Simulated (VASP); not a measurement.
# PtS₂, PtSe₂ and PtTe₂: how the bands change down the column

PtS₂, PtSe₂ and PtTe₂ in single layers of one structure, each from an r²SCAN calculation by VASP. They differ in one element alone, S, Se and Te, which stand in one column of the periodic table. Each panel has its zero at its own valence-band top.

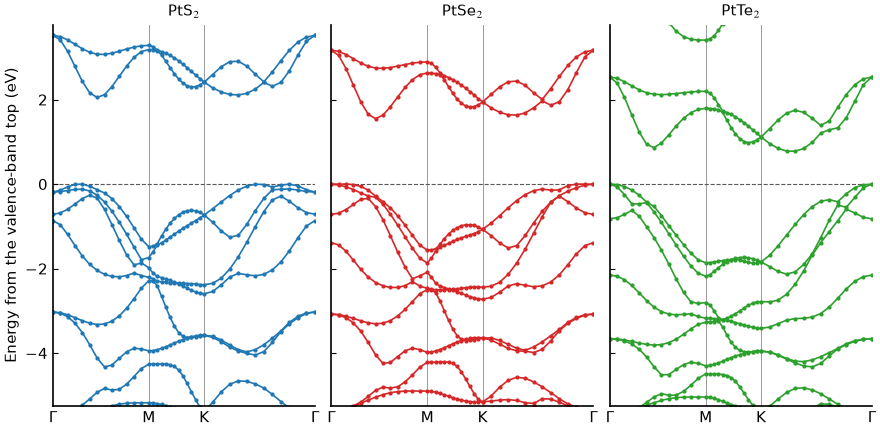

| compound | a (Å) | gap on the path (eV) | kind | valence top | conduction bottom |
| --- | --- | --- | --- | --- | --- |
| PtS₂ | 3.52 | 2.05 | indirect | between Γ and M (about 31 % of the way from Γ) | between Γ and M (about 46 % of the way from Γ) |
| PtSe₂ | 3.69 | 1.55 | indirect | between Γ and M (about 15 % of the way from Γ) | between Γ and M (about 46 % of the way from Γ) |
| PtTe₂ | 3.96 | 0.78 | indirect | Γ | between K and Γ (about 31 % of the way from K) |

From PtS₂ to PtTe₂ the gap falls at each step, from 2.05 to 0.78 eV. All three gaps are indirect on this path. Spin–orbit coupling is left out, which matters most for the heaviest of them.

What the underlying runs cost (VASP, SCF and bands, r2SCAN+rVV10, 3 atoms, cutoff 350 eV), on shared hosts:

| formula | k-mesh | hardware | wall time |
| --- | --- | --- | --- |
| PtS2 | 12×12×1 | 4 MPI ranks of Intel Xeon Platinum 8259CL at 2.50GHz (Skylake/Cascade Lake) | 65 s |
| PtSe2 | 9×9×1 | 4 MPI ranks of AMD EPYC 9R45 (Zen 5) | 35 s |
| Te2Pt | 9×9×1 | 4 MPI ranks of AMD EPYC 9R45 (Zen 5) | 49 s |
